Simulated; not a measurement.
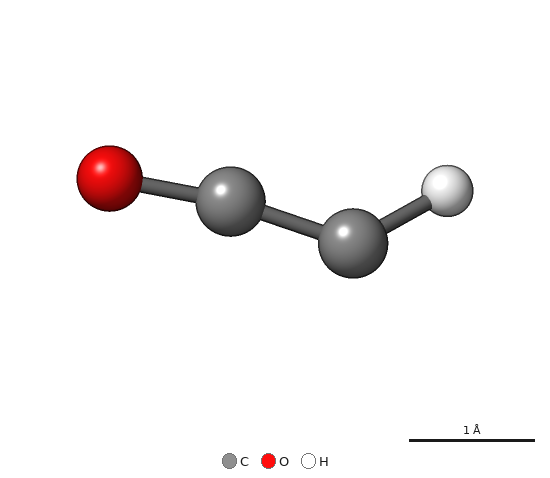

The structure as it stands in the input.

Input:

```yaml
crystal:
  periodic: [false, false, false]
  atoms:
    - {symbol: C, position_ang: [0.215379, -0.542615, 0.247206]}
    - {symbol: C, position_ang: [-0.332687, 0.214754, -0.199171]}
    - {symbol: O, position_ang: [-0.971023, 0.826692, -0.639917]}
    - {symbol: H, position_ang: [1.088331, -0.498831, 0.591882]}
basis:
  gaussian: {orbitals: def2-SVPD}
total_charge: -1
hamiltonian: {xc: pbe, dispersion: d4}
relax: {f_tol: 0.03, max_steps: 250}
```

It was started with:

```sh
dft run in.yaml --threads 2 --pin off --events-out ev --progress --plain --max-ram 4352MiB
```

What the program printed (its end):

```
587 factors; their error is unknown
mean field -4128.83611451 eV, -151.7319285826 hartree, gradient 2.3e-5 eV, S^2 0.000000; 1 other end points of the search recorded, 0 dependent functions left out
the calculation of the forces begins
reference -4128.83614903 eV, -151.7319298511 hartree; 11, 11 occupied and 60, 60 virtual orbitals, 587 factors
Total energy: -4128.89108579 eV, -151.7339487399 hartree
Atom 0 at     0.313458    -0.626117     0.311843 Å, force    -0.002664     0.003107    -0.002001 eV/Å
Atom 1 at    -0.403523     0.277157    -0.246472 Å, force    -0.007824    -0.000932    -0.002933 eV/Å
Atom 2 at    -1.227045     1.011161    -0.798819 Å, force     0.003880    -0.000221     0.001655 eV/Å
Atom 3 at     1.317110    -0.662202     0.733448 Å, force     0.006608    -0.001954     0.003279 eV/Å
Dipole moment:     0.065926     0.247667    -0.045575 e Å
```

Time and hardware: the run behind this (4 atoms in its input) took 4.8 s on 2 threads of Arm Neoverse V2. The host was shared, and the program was a development build.
